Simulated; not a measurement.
Molecular dynamics, with input and output: GaNH4O (part 1 of 2)

- system: GaNH4O
- method: RHF/def2-SVP

One setting was made poor on purpose. It belongs to a series of runs on one base structure; here: dynamics from the start. Figures and captions count atoms from 1; the log counts them from 0 in places.

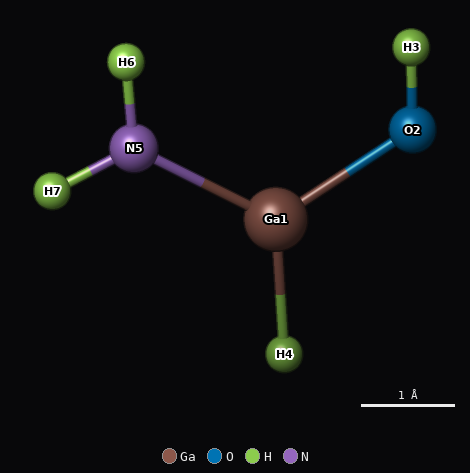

**Figure 1.** The input geometry (ball-and-stick view, seen at a tilt; atoms are numbered from 1 in the order of the input). Sticks mark near contacts. Bond lengths as drawn: Ga–H 1.56 Å, Ga–N 1.82 Å, Ga–O 1.78 Å, H–N 1.00 Å and H–O 0.94 Å.

## Results in brief

- outcome: finished
- mean temperature over the second half: 10200 K
- trajectory: 40 steps, 160 fs
- ensemble: nvt_langevin
- temperature in the input: 500.0 K
- time step: 4.0 fs
- potential energy (last step): −55865.6381 eV
- mean-field energy (last step): −55865.6381 eV
- largest force (length of the vector) (last step): 0.042 eV/Å
- hardware: 1 thread of AMD EPYC (Zen 5), 24 GiB of memory available, shared host
- wall time: 86 s
- peak memory: 0.18 GiB

A deliberately poor setting: time step. So short a trajectory is not equilibrated. The logged temperature at the start can lie below the typed one, since it is counted over all degrees of freedom. The mean temperature stays far from the 500 K of the thermostat over the second half: the run isn't equilibrated. The integration failed: the conserved energy drifts or the temperature runs away, so the later frames and the averages aren't results; the time step is too long for this system.

## Input
```yaml
crystal:
  periodic: [false, false, false]
  atoms:
    - { symbol: Ga, position_ang: [-0.038978, 0.054254, -0.047246] }
    - { symbol: O, position_ang: [-0.056152, -0.261645, 1.701511] }
    - { symbol: H, position_ang: [-0.863758, -0.438511, 2.154675] }
    - { symbol: H, position_ang: [1.326126, 0.350055, -0.732456] }
    - { symbol: "N", position_ang: [-1.621885, 0.013044, -0.934585] }
    - { symbol: H, position_ang: [-2.51171, -0.177785, -0.517994] }
    - { symbol: H, position_ang: [-1.715643, 0.179188, -1.916805] }
basis:
  gaussian: { orbitals: def2-SVP }
hamiltonian:
  xc: hf
md:
  timestep: 4.0
  n_steps: 40
  ensemble: nvt_langevin
  temperature: 500.0
  initial_velocities: maxwell_boltzmann
  seed: 392748
  friction: 0.05
```

Launch command:
```bash
dft run input.yaml --threads 1 --pin off --max-ram 2048MiB --backend cpu --events-out ev --progress --plain --runs-dir out
```

## Output
```
Engine: dft, x86_64-unknown-linux-gnu
Functional definition: HF
  exchange = exact_x
  correlation = 0
856 factors; integrals over basis functions are off by at most 4.8e-4 eV
mean field evaluation 1: about -55903.6502 eV, gradient 4.6e1 eV
mean field evaluation 2: about -55903.6909 eV, gradient 4.6e1 eV
mean field evaluation 4: about -55907.9794 eV, gradient 2.8e0 eV
mean field evaluation 8: about -55908.0110 eV, gradient 1.6e-4 eV
mean field -55908.01099149 eV, -2054.5815081264 hartree, gradient 1.3e-5 eV, S^2 0.000000; 0 other end points of the search recorded, 0 dependent functions left out
the calculation of the forces begins
reference -55908.01099149 eV, -2054.5815081264 hartree; 25, 25 occupied and 55, 55 virtual orbitals, 856 factors
md step     0: t =     0.00 fs  T =   428.6 K  F+E_penalty+E_count = -55908.01099149 eV  E_kin = 0.387780 eV  (33 SCF iters)
these checks for a lower state are left out or cut short: starts, cluster_reference, orbital_swaps, neighbouring_geometries, increment
856 factors; integrals over basis functions are off by at most 4.6e-4 eV
mean field evaluation 16: about -55907.4494 eV, gradient 1.6e-3 eV
mean field -55907.44942108 eV, -2054.5608707944 hartree, gradient 2.0e-5 eV, S^2 0.000000; 0 other end points of the search recorded, 0 dependent functions left out
[... from here on the field's lines of each further geometry are left out, up to the last ...]
md step     1: t =     4.00 fs  T =   947.7 K  F+E_penalty+E_count = -55907.44942108 eV  E_kin = 0.857485 eV  (32 SCF iters)
md step     2: t =     8.00 fs  T = 380827.0 K  F+E_penalty+E_count = -55885.28688058 eV  E_kin = 344.579924 eV  (40 SCF iters)
md step     3: t =    12.00 fs  T = 5559001.3 K  F+E_penalty+E_count = -55826.44077450 eV  E_kin = 5029.895530 eV  (64 SCF iters)
md step     4: t =    16.00 fs  T = 13039628.6 K  F+E_penalty+E_count = -55880.28089440 eV  E_kin = 11798.516667 eV  (119 SCF iters)
md step     5: t =    20.00 fs  T = 8736531.9 K  F+E_penalty+E_count = -55874.19593204 eV  E_kin = 7904.988752 eV  (237 SCF iters)
md step     6: t =    24.00 fs  T = 5878959.7 K  F+E_penalty+E_count = -55877.55733180 eV  E_kin = 5319.400231 eV  (535 SCF iters)
md step     7: t =    28.00 fs  T = 3944268.1 K  F+E_penalty+E_count = -55875.01851088 eV  E_kin = 3568.852600 eV  (196 SCF iters)
md step     8: t =    32.00 fs  T = 2651226.5 K  F+E_penalty+E_count = -55873.83982200 eV  E_kin = 2398.882728 eV  (269 SCF iters)
md step     9: t =    36.00 fs  T = 1777077.6 K  F+E_penalty+E_count = -55876.48371311 eV  E_kin = 1607.935305 eV  (313 SCF iters)
md step    10: t =    40.00 fs  T = 1816856.1 K  F+E_penalty+E_count = -55854.23986378 eV  E_kin = 1643.927707 eV  (407 SCF iters)
md step    11: t =    44.00 fs  T = 2469915.3 K  F+E_penalty+E_count = -55866.62356285 eV  E_kin = 2234.828716 eV  (675 SCF iters)
md step    12: t =    48.00 fs  T = 1649979.5 K  F+E_penalty+E_count = -55866.28630606 eV  E_kin = 1492.934401 eV  (685 SCF iters)
md step    13: t =    52.00 fs  T = 1102737.9 K  F+E_penalty+E_count = -55866.10793527 eV  E_kin = 997.779329 eV  (492 SCF iters)
md step    14: t =    56.00 fs  T = 735404.9 K  F+E_penalty+E_count = -55865.99328009 eV  E_kin = 665.409061 eV  (551 SCF iters)
md step    15: t =    60.00 fs  T = 487312.6 K  F+E_penalty+E_count = -55865.91498703 eV  E_kin = 440.930181 eV  (499 SCF iters)
md step    16: t =    64.00 fs  T = 330087.5 K  F+E_penalty+E_count = -55865.86044385 eV  E_kin = 298.669754 eV  (550 SCF iters)
md step    17: t =    68.00 fs  T = 220935.7 K  F+E_penalty+E_count = -55865.81936572 eV  E_kin = 199.907067 eV  (569 SCF iters)
md step    18: t =    72.00 fs  T = 147813.8 K  F+E_penalty+E_count = -55865.78619599 eV  E_kin = 133.744925 eV  (563 SCF iters)
md step    19: t =    76.00 fs  T = 97439.4 K  F+E_penalty+E_count = -55865.76091890 eV  E_kin = 88.165125 eV  (478 SCF iters)
md step    20: t =    80.00 fs  T = 67495.0 K  F+E_penalty+E_count = -55865.74051454 eV  E_kin = 61.070820 eV  (510 SCF iters)
md step    21: t =    84.00 fs  T = 45287.0 K  F+E_penalty+E_count = -55865.72485301 eV  E_kin = 40.976543 eV  (544 SCF iters)
md step    22: t =    88.00 fs  T = 30976.0 K  F+E_penalty+E_count = -55865.71331048 eV  E_kin = 28.027689 eV  (538 SCF iters)
md step    23: t =    92.00 fs  T = 20640.6 K  F+E_penalty+E_count = -55865.70401865 eV  E_kin = 18.676046 eV  (511 SCF iters)
md step    24: t =    96.00 fs  T = 14120.7 K  F+E_penalty+E_count = -55865.69611840 eV  E_kin = 12.776695 eV  (505 SCF iters)
md step    25: t =   100.00 fs  T =  9514.0 K  F+E_penalty+E_count = -55865.68885894 eV  E_kin = 8.608433 eV  (522 SCF iters)
md step    26: t =   104.00 fs  T =  6325.3 K  F+E_penalty+E_count = -55865.68188458 eV  E_kin = 5.723238 eV  (526 SCF iters)
md step    27: t =   108.00 fs  T =  4163.8 K  F+E_penalty+E_count = -55865.67503724 eV  E_kin = 3.767490 eV  (456 SCF iters)
md step    28: t =   112.00 fs  T =  3035.6 K  F+E_penalty+E_count = -55865.66964833 eV  E_kin = 2.746714 eV  (1578 SCF iters)
md step    29: t =   116.00 fs  T =  2354.0 K  F+E_penalty+E_count = -55865.66631252 eV  E_kin = 2.129956 eV  (474 SCF iters)
md step    30: t =   120.00 fs  T =  1834.3 K  F+E_penalty+E_count = -55865.66392872 eV  E_kin = 1.659703 eV  (503 SCF iters)
md step    31: t =   124.00 fs  T =  1314.3 K  F+E_penalty+E_count = -55865.66147269 eV  E_kin = 1.189190 eV  (490 SCF iters)
md step    32: t =   128.00 fs  T =  1417.4 K  F+E_penalty+E_count = -55865.65945695 eV  E_kin = 1.282503 eV  (345 SCF iters)
md step    33: t =   132.00 fs  T =  1192.3 K  F+E_penalty+E_count = -55865.65856800 eV  E_kin = 1.078861 eV  (467 SCF iters)
md step    34: t =   136.00 fs  T =  1017.3 K  F+E_penalty+E_count = -55865.65779291 eV  E_kin = 0.920472 eV  (475 SCF iters)
md step    35: t =   140.00 fs  T =   713.8 K  F+E_penalty+E_count = -55865.65625368 eV  E_kin = 0.645830 eV  (487 SCF iters)
md step    36: t =   144.00 fs  T =   736.4 K  F+E_penalty+E_count = -55865.65305267 eV  E_kin = 0.666339 eV  (469 SCF iters)
md step    37: t =   148.00 fs  T =   582.5 K  F+E_penalty+E_count = -55865.64840224 eV  E_kin = 0.527077 eV  (462 SCF iters)
md step    38: t =   152.00 fs  T =   485.8 K  F+E_penalty+E_count = -55865.64381746 eV  E_kin = 0.439518 eV  (449 SCF iters)
md step    39: t =   156.00 fs  T =   516.2 K  F+E_penalty+E_count = -55865.64051456 eV  E_kin = 0.467066 eV  (452 SCF iters)
the calculation of the forces begins
reference -55865.63810999 eV, -2053.0243334525 hartree; 25, 25 occupied and 55, 55 virtual orbitals, 821 factors
821 factors; integrals over basis functions are off by at most 6.1e-5 eV
mean field evaluation 1984: about -55865.6192 eV, gradient 6.8e-1 eV
mean field evaluation 2016: about -55865.6380 eV, gradient 1.4e-2 eV
mean field evaluation 2048: about -55863.4872 eV, gradient 2.5e1 eV
mean field evaluation 2080: about -55864.3288 eV, gradient 1.0e1 eV
mean field evaluation 2112: about -55849.6659 eV, gradient 1.4e1 eV
mean field evaluation 2144: about -55854.8237 eV, gradient 1.5e1 eV
mean field evaluation 2176: about -55849.5251 eV, gradient 7.3e0 eV
mean field evaluation 2208: about -55603.9416 eV, gradient 2.3e1 eV
mean field evaluation 2240: about -55865.6374 eV, gradient 6.4e-3 eV
mean field evaluation 2272: about -55842.8915 eV, gradient 6.2e1 eV
mean field evaluation 2304: about -55865.5034 eV, gradient 3.3e0 eV
mean field -55865.63810999 eV, -2053.0243334525 hartree, gradient 1.6e-10 eV, S^2 0.000000; 3 other end points of the search recorded, 0 dependent functions left out
the calculation of the forces begins
reference -55865.63810999 eV, -2053.0243334525 hartree; 25, 25 occupied and 55, 55 virtual orbitals, 821 factors
md step    40: t =   160.00 fs  T =   484.8 K  F+E_penalty+E_count = -55865.63810999 eV  E_kin = 0.438668 eV  (1518 SCF iters)
```

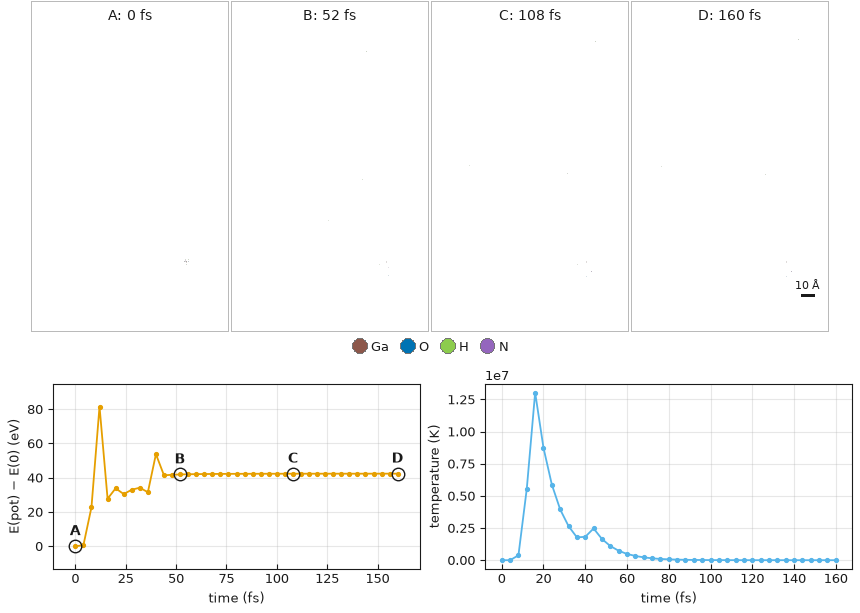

**Figure 2.** Frames of the molecular dynamics (ball-and-stick, seen at a tilt) above the curves, on which the letters mark them. The trajectory kept here has 41 frames over 160 fs. The temperature starts at 429 K, ranges from 429 to 13039629 K and averages 10200 K over the second half. The potential energy ends 42.373 eV above its first value. After an unweighted best fit of the last frame on the first, the root-mean-square displacement is 128.12 Å, and H3 has moved furthest (281.35 Å).

```
Total energy: -55865.63810999 eV, -2053.0243334525 hartree
Atom 0 at     0.187880    -0.190341     0.925021 Å, force     0.038682     0.011899    -0.010319 eV/Å
Atom 1 at    18.506402     6.785344    -7.440435 Å, force    -0.000076    -0.000056     0.000109 eV/Å
Atom 2 at  -289.424012  -122.350781   148.042850 Å, force     0.000055     0.000026    -0.000034 eV/Å
Atom 3 at   -96.486590     2.707620   -83.537566 Å, force     0.000066    -0.000106     0.000463 eV/Å
Atom 4 at    10.759419     2.019936     0.970270 Å, force    -0.040066    -0.004059    -0.012048 eV/Å
Atom 5 at  -100.539608   -25.030561    22.219984 Å, force     0.000136     0.000126    -0.000401 eV/Å
Atom 6 at     5.065621     5.625369   -12.244652 Å, force     0.001204    -0.007830     0.022229 eV/Å
Dipole moment:    71.993927    20.615438   -10.335908 e Å
```

## Trajectory as extended XYZ (Å, eV, eV/Å), 41 frames, from step=0 to step=40
```
7
Properties=species:S:1:pos:R:3:forces:R:3 step=0 time_fs=0.0 energy=-55908.01099 temperature=428.6
Ga   -0.0390    0.0543   -0.0472   -0.0093  -0.0028   0.0085
O    -0.0562   -0.2616    1.7015    0.0046   0.0033  -0.0032
H    -0.8638   -0.4385    2.1547    0.0000  -0.0023   0.0000
H     1.3261    0.3501   -0.7325   -0.0008  -0.0001  -0.0012
N    -1.6219    0.0130   -0.9346    0.0037   0.0000   0.0036
H    -2.5117   -0.1778   -0.5180    0.0036   0.0019  -0.0017
H    -1.7156    0.1792   -1.9168   -0.0018  -0.0001  -0.0060
7
Properties=species:S:1:pos:R:3:forces:R:3 step=1 time_fs=4.0 energy=-55907.44942 temperature=947.7
Ga   -0.0417    0.0510   -0.0433   -0.7095   0.0058   0.2180
O    -0.0410   -0.2868    1.6984    1.5590   0.1967  -0.9691
H    -0.8051   -0.4018    2.1865   -1.6491  -0.2819   1.0176
H     1.3295    0.4013   -0.6241    0.3338   0.0627  -0.3350
N    -1.6267    0.0414   -0.9564   -3.2945  -2.3737   6.2160
H    -2.6526   -0.2289   -0.5680    4.1695   1.0500  -1.3631
H    -1.6994    0.2993   -1.8421   -0.4092   1.3405  -4.7844
7
Properties=species:S:1:pos:R:3:forces:R:3 step=2 time_fs=8.0 energy=-55885.28688 temperature=380827.0
Ga   -0.0456    0.0452   -0.0374   -0.4646   0.4840  -0.8868
O    -0.0188   -0.3000    1.6815   -5.7570  -1.1280   4.8180
H    -0.9973   -0.4468    2.3390    5.7214   0.8573  -4.0772
H     1.4070    0.4358   -0.5117   -0.4810  -0.1388  -0.3047
N    -1.6683    0.0519   -0.9082  129.1231  33.2550 -37.2461
H    -2.1755   -0.0727   -0.7814  -128.4215 -31.3501  31.5987
H    -1.7412    0.5437   -2.4423    0.2797  -1.9795   6.0981
7
Properties=species:S:1:pos:R:3:forces:R:3 step=3 time_fs=12.0 energy=-55826.44078 temperature=5559001.3
Ga   -0.0506    0.0403   -0.0300   10.8351 -11.1040  40.0938
O    -0.0573   -0.3139    1.6952  380.3602 156.4551 -194.7187
H    -0.3679   -0.4416    1.8531  -380.6827 -156.6676 194.3402
H     1.3982    0.4323   -0.4159    1.6315   0.4265  -0.7137
N    -0.4060    0.3937   -1.2516  -16.5612  10.7233 -40.8954
H   -19.6142   -4.2568    3.4829    0.0163   0.0039  -0.0039
H    -1.7349    0.4168   -2.0632    4.4008   0.1628   1.8978
7
Properties=species:S:1:pos:R:3:forces:R:3 step=4 time_fs=16.0 energy=-55880.28089 temperature=13039628.6
Ga   -0.0334    0.0145    0.0580   -0.3765   0.1004  -0.5351
O     3.2390    1.0376   -0.0132   -0.2455  -0.0540  -0.0365
H   -52.9197  -22.3403   28.5416    0.0041   0.0031  -0.0046
H     1.5765    0.4881   -0.4431   -1.5783   0.1435  -1.2871
N     0.4772    0.7725   -1.9618   -1.1256  -0.6736   1.3987
H   -33.8567   -7.6394    7.0438   -0.0041  -0.0031   0.0046
H    -1.1527    0.3214   -1.4677    3.3260   0.4838   0.4601
7
Properties=species:S:1:pos:R:3:forces:R:3 step=5 time_fs=20.0 energy=-55874.19593 temperature=8736531.9
Ga   -0.0168   -0.0046    0.1308    4.6469  -4.8627  18.2087
O     5.9307    2.1301   -1.4181   -0.0029  -0.0012   0.0009
H   -95.9723  -40.3077   50.4007    0.0010   0.0006  -0.0008
H     1.5057    0.5568   -0.6591    1.2654   0.8551  -1.9618
N     1.2024    1.0791   -2.5438    0.1029  -1.0838   3.5682
H   -45.5550  -10.3890   10.0191   -0.0010  -0.0006   0.0008
H    -0.2038    0.2939   -0.9246   -6.0122   5.0926 -19.8159
7
Properties=species:S:1:pos:R:3:forces:R:3 step=6 time_fs=24.0 energy=-55877.55733 temperature=5878959.7
Ga    0.0099   -0.0273    0.2295    1.1527   0.6059  -1.2500
O     8.1452    3.0118   -2.5630   -0.0020  -0.0006   0.0002
H  -131.2141  -55.0532   68.2709    0.0005   0.0003  -0.0004
H     1.6729    0.7166   -1.1460   -0.7481   0.0073  -0.4361
N     1.7966    1.3207   -2.9809   -4.0711  -1.3264   1.2444
H   -55.1858  -12.6490   12.4502   -0.0005  -0.0003   0.0004
H    -0.2017    0.9367   -3.2319    3.6685   0.7138   0.4414
7
Properties=species:S:1:pos:R:3:forces:R:3 step=7 time_fs=28.0 energy=-55875.01851 temperature=3944268.1
Ga    0.0369   -0.0460    0.3040    0.8138   0.4734  -1.1319
O     9.9645    3.7231   -3.4921   -0.0008  -0.0002   0.0000
H  -160.0761  -67.1793   82.8963    0.0003   0.0002  -0.0002
H     1.7262    0.8142   -1.6449   -0.2267   0.3202  -0.8460
N     2.2463    1.5062   -3.3175   -2.2820  -0.7126   0.2165
H   -63.1093  -14.5345   14.4158   -0.0003  -0.0002   0.0002
H     0.3558    1.5337   -5.0614    1.6958  -0.0808   1.7614
7
Properties=species:S:1:pos:R:3:forces:R:3 step=8 time_fs=32.0 energy=-55873.83982 temperature=2651226.5
Ga    0.0634   -0.0642    0.3548    0.2008   0.1608  -0.4362
O    11.4591    4.3037   -4.2575   -0.0006  -0.0001   0.0000
H  -183.7064  -77.1731   94.8597    0.0002   0.0001  -0.0001
H     1.7108    0.9633   -2.2307    1.9330   1.5028  -2.8985
N     2.5937    1.6498   -3.5944   -2.4396  -1.5486   2.6415
H   -69.6228  -16.0844   16.0345    0.0001   0.0000   0.0001
H     1.0499    2.0272   -6.3313    0.3061  -0.1150   0.6933
7
Properties=species:S:1:pos:R:3:forces:R:3 step=9 time_fs=36.0 energy=-55876.48371 temperature=1777077.6
Ga    0.0858   -0.0825    0.3955    0.0049   0.0216  -0.0685
O    12.6808    4.7788   -4.8864   -0.0005  -0.0001   0.0000
H  -203.0641  -85.3713  104.6171    0.0002   0.0001  -0.0001
H     1.9579    1.2920   -3.1596    3.3087   1.7127  -2.5130
N     2.8524    1.7452   -3.7986   -3.2894  -1.6785   2.4015
H   -75.0071  -17.3581   17.4289    0.0003   0.0000   0.0000
H     1.6466    2.3875   -7.2856   -0.0242  -0.0558   0.1802
7
Properties=species:S:1:pos:R:3:forces:R:3 step=10 time_fs=40.0 energy=-55854.23986 temperature=1816856.1
Ga    0.1011   -0.1007    0.4312    0.0516   0.0361  -0.0931
O    13.6813    5.1596   -5.3919   -0.0003  -0.0001   0.0000
H  -218.8936  -92.0830  112.5938    0.0001   0.0001  -0.0001
H     2.6169    1.7837   -4.2336  -133.0045  -5.2739 -96.8197
N     3.0298    1.8006   -3.9347  132.9855   5.2832  96.7706
H   -79.4782  -18.4483   18.6192    0.0003   0.0000   0.0000
H     2.1004    2.6066   -8.0452   -0.0328  -0.0455   0.1422
7
Properties=species:S:1:pos:R:3:forces:R:3 step=11 time_fs=44.0 energy=-55866.62356 temperature=2469915.3
Ga    0.1097   -0.1173    0.4594    0.1589   0.0780  -0.1464
O    14.5047    5.4754   -5.8036   -0.0003  -0.0001   0.0001
H  -231.8430  -97.6234  119.1003    0.0001   0.0001  -0.0001
H   -15.3602    1.4731  -18.5881    0.0086   0.0001   0.0070
N     4.5152    1.9025   -3.0576   -0.1885  -0.0587   0.0415
H   -83.1841  -19.3610   19.6183    0.0002   0.0000   0.0000
H     2.4839    2.8092   -8.6619    0.0209  -0.0194   0.0979
```
